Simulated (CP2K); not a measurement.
# AlBH2OF2 (SMILES O[B](F)[AlH][F]): PM3

What is the vertical singlet–triplet gap of AlBH2OF2 at PM3? 

The calculation is run with CP2K 2026.2.

7 further runs of the same task are left out: 1 that didn't finish, 6 set aside as unsound or not needed. Runs told in other sessions of the task aren't counted.

## Step 1: Starting point

AlBH2OF2 has 7 atoms, charge 0, and is taken as a singlet. As SMILES, `O[B](F)[AlH][F]`. The shape is that of a PBE0-D4/def2-TZVP optimisation. This is one conformer, not always the lowest.

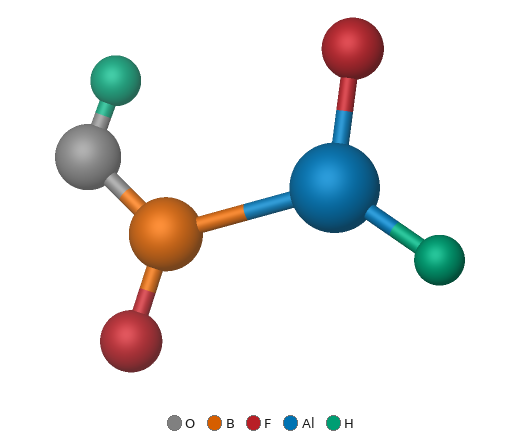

The structure, seen from a chosen angle (oxygen grey, boron orange, fluorine red, aluminium blue, hydrogen teal).

## Step 2: A single-point energy at PM3

The input, calc.inp:

```
&GLOBAL
   PROJECT calc
   RUN_TYPE ENERGY
   PRINT_LEVEL MEDIUM
&END GLOBAL

&FORCE_EVAL
   METHOD QUICKSTEP
   &DFT
      ! Quickstep
      &QS
         METHOD PM3
         EPS_DEFAULT 1.0E-10
         &SE
            &COULOMB
               CUTOFF [angstrom] 50
               RC_RANGE [angstrom] 0
            &END COULOMB
            &EXCHANGE
               CUTOFF [angstrom] 50
               RC_RANGE [angstrom] 0
            &END EXCHANGE
         &END SE
      &END QS
      ! no periodic images
      &POISSON
         PERIODIC NONE
         POISSON_SOLVER ANALYTIC
      &END POISSON
      ! SCF settings
      &SCF
         SCF_GUESS ATOMIC
         EPS_SCF 1.0E-06
         MAX_SCF 100
         &DIAGONALIZATION
            ALGORITHM STANDARD
         &END DIAGONALIZATION
         &MIXING
            METHOD DIRECT_P_MIXING
            ALPHA 0.4
         &END MIXING
      &END SCF
      &PRINT
         &MOMENTS
            PERIODIC F
            REFERENCE COM
            MAX_MOMENT 1
         &END MOMENTS
         &MO ON
            ENERGIES T
            OCCUPATION_NUMBERS T
            NDIGITS 6
            &EACH
               QS_SCF 0
            &END EACH
            ADD_LAST NUMERIC
         &END MO
         &HIRSHFELD OFF
         &END HIRSHFELD
      &END PRINT
   &END DFT
   ! atoms, cell and kinds
   &SUBSYS
      ! box in angstrom
      &CELL
         ABC 18.3 19.5 20.5
         PERIODIC NONE
      &END CELL
      &COORD
         O      0.462300    -0.166500     1.769000
         B      0.511800    -0.675600     0.519100
         F      1.170800    -1.824800     0.394500
         Al    -0.411500     0.301600    -1.162100
         F     -1.152700     1.713100    -0.697800
         H     -0.019900     0.662300     1.825000
         H     -0.499600    -0.078200    -2.693300
      &END COORD
      &TOPOLOGY
         &CENTER_COORDINATES
         &END CENTER_COORDINATES
      &END TOPOLOGY
   &END SUBSYS
&END FORCE_EVAL
```

The run is started by

```sh
$ OMP_NUM_THREADS=1 cp2k.psmp calc.inp > calc.out
```

The program printed:

```text
CP2K| version string:                                       CP2K version 2026.2
[...]
 GLOBAL| Method name                                                        CP2K
[...]
 GLOBAL| Run type                                                         ENERGY
[...]
                             - Atoms:                                          7
[...]
                             - Spherical basis functions:                     22
[...]
 Number of electrons:                                                         28
[...]
     1 P_Mix/Diag. 0.40E+00    0.0     0.68160157       -44.1893709285 -4.42E+01
[...]
    19 DIIS/Diag.  0.49E-06    0.0     0.00000074       -48.3377617059 -9.56E-12
  *** SCF run converged in    19 steps ***
  Core-core repulsion energy [eV]:                           1547.71205782631569
  Core Hamiltonian energy [eV]:                             -2251.50401320633227
  Two-electron integral energy [eV]:                        -1223.09086633058359
  Electronic energy [eV]:                                   -2863.04944637162362
  Total energy [eV]:                                        -1315.33738854530839
  Atomic reference energy [eV]:                              1307.56903432021295
  Heat of formation [kcal/mol]:                              -179.14251837637332
[...]
 SE_DIPOLE| Moment [Debye]          0.71790160      -1.05613450       0.42120286
 SE_DIPOLE| Derivative [a.u.]       0.00000000       0.00000000       0.00000000
 ENERGY| Total FORCE_EVAL ( QS ) energy [hartree]            -48.337761705874861
[...]
```

It took 0.28 s on 1 thread of Arm Neoverse V1, shared host.

## Step 3: The triplet

The input, molecule.inp:

```
&FORCE_EVAL
   METHOD Quickstep
   &DFT
      CHARGE 0
      MULTIPLICITY 3
      UKS T
      # Quickstep
      &QS
         METHOD PM3
         EPS_DEFAULT 1.0E-10
         &SE
            &COULOMB
               CUTOFF [angstrom] 50
               RC_RANGE [angstrom] 0
            &END COULOMB
            &EXCHANGE
               CUTOFF [angstrom] 50
               RC_RANGE [angstrom] 0
            &END EXCHANGE
         &END SE
      &END QS
      &POISSON
         PERIODIC NONE
         POISSON_SOLVER ANALYTIC
      &END POISSON
      &SCF
         SCF_GUESS ATOMIC
         EPS_SCF 1.0E-06
         MAX_SCF 100
         &DIAGONALIZATION
            ALGORITHM STANDARD
         &END DIAGONALIZATION
         &MIXING
            METHOD DIRECT_P_MIXING
            ALPHA 0.4
         &END MIXING
      &END SCF
      # extra output
      &PRINT
         &MOMENTS
            PERIODIC F
            REFERENCE COM
            MAX_MOMENT 1
         &END MOMENTS
         &MO ON
            ENERGIES T
            OCCUPATION_NUMBERS T
            NDIGITS 6
            &EACH
               QS_SCF 0
            &END EACH
            ADD_LAST NUMERIC
         &END MO
         &HIRSHFELD OFF
         &END HIRSHFELD
      &END PRINT
   &END DFT
   # structure
   &SUBSYS
      &CELL
         ABC [angstrom] 18.3 19.5 20.5
         PERIODIC NONE
      &END CELL
      &COORD
         O      0.462300    -0.166500     1.769000
         B      0.511800    -0.675600     0.519100
         F      1.170800    -1.824800     0.394500
         Al    -0.411500     0.301600    -1.162100
         F     -1.152700     1.713100    -0.697800
         H     -0.019900     0.662300     1.825000
         H     -0.499600    -0.078200    -2.693300
      &END COORD
      &TOPOLOGY
         &CENTER_COORDINATES
         &END CENTER_COORDINATES
      &END TOPOLOGY
   &END SUBSYS
&END FORCE_EVAL

&GLOBAL
   PROJECT_NAME molecule
   RUN_TYPE ENERGY
   PRINT_LEVEL MEDIUM
&END GLOBAL
```

The run is started by

```sh
$ OMP_NUM_THREADS=1 cp2k.psmp -i molecule.inp > molecule.out 2>&1
```

The program printed:

```text
CP2K| version string:                                       CP2K version 2026.2
[...]
 GLOBAL| Method name                                                        CP2K
[...]
 GLOBAL| Run type                                                         ENERGY
[...]
                             - Atoms:                                          7
[...]
                             - Spherical basis functions:                     22
[...]
 Number of electrons:                                                         15
[...]
     1 P_Mix/Diag. 0.40E+00    0.0     0.34081196       -44.1893709285 -4.42E+01
[...]
    24 DIIS/Diag.  0.54E-06    0.0     0.00000098       -48.3021494704 -2.50E-11
  *** SCF run converged in    24 steps ***
  Core-core repulsion energy [eV]:                           1547.71205782631569
  Core Hamiltonian energy [eV]:                             -2247.65733712526662
  Two-electron integral energy [eV]:                        -1228.84610207282344
  Electronic energy [eV]:                                   -2862.08038816167846
  Total energy [eV]:                                        -1314.36833033536254
  Atomic reference energy [eV]:                              1307.56903432021295
  Heat of formation [kcal/mol]:                              -156.79550340347464
[...]
 SE_DIPOLE| Moment [Debye]         -1.69885051       1.65786950      -3.52163174
 SE_DIPOLE| Derivative [a.u.]       0.00000000       0.00000000       0.00000000
 ENERGY| Total FORCE_EVAL ( QS ) energy [hartree]            -48.302149470383490
[...]
```

It took 0.3 s on 1 thread of Arm Neoverse V1, shared host.

## Step 4: Results

Level: PM3.

```
                                        quantity            value
                           singlet: total energy     -48.33776 Eh
                          singlet: dipole moment           1.34 D
                            singlet: HOMO energy         -9.83 eV
                      singlet: heat of formation  -179.1 kcal/mol
                           triplet: total energy     -48.30215 Eh
                          triplet: dipole moment           4.25 D
     triplet: HOMO energy (highest over α and β)         -8.99 eV
                      triplet: heat of formation  -156.8 kcal/mol
vertical energy of the triplet above the singlet         0.969 eV
```

At this shape the triplet lies 0.97 eV (22.3 kcal/mol) above the singlet.
